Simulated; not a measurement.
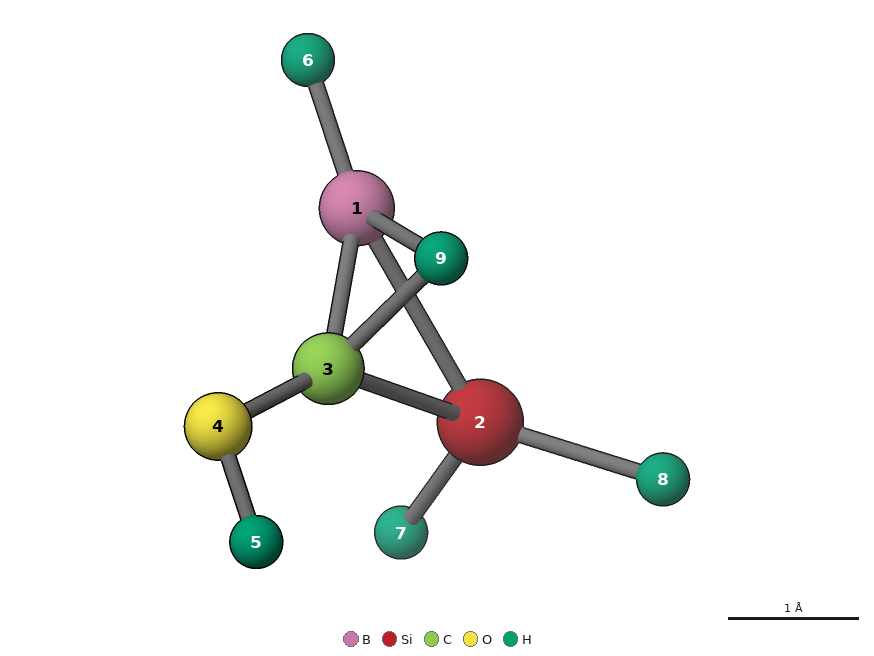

Numbered structure. The geometry was computed by an optimisation with PBE-D4/def2-SVP. No frequency run is at hand to confirm it as a minimum.

### How are the neighbours of atom 4 arranged?

O4 has 2 neighbours (C3 at 1.35, H5 at 0.98 Å); the arrangement is bent.

### Which bond is the longest?

B1–Si2, 1.999 Å.

### What is the dihedral angle Si2–C3–H9–B1?

70° in size, that is gauche.

The calculation behind this (9 atoms in its input) took 40 s (wall time) on 2 threads of Arm Neoverse V2. The host was shared with other jobs. The program was a development build.
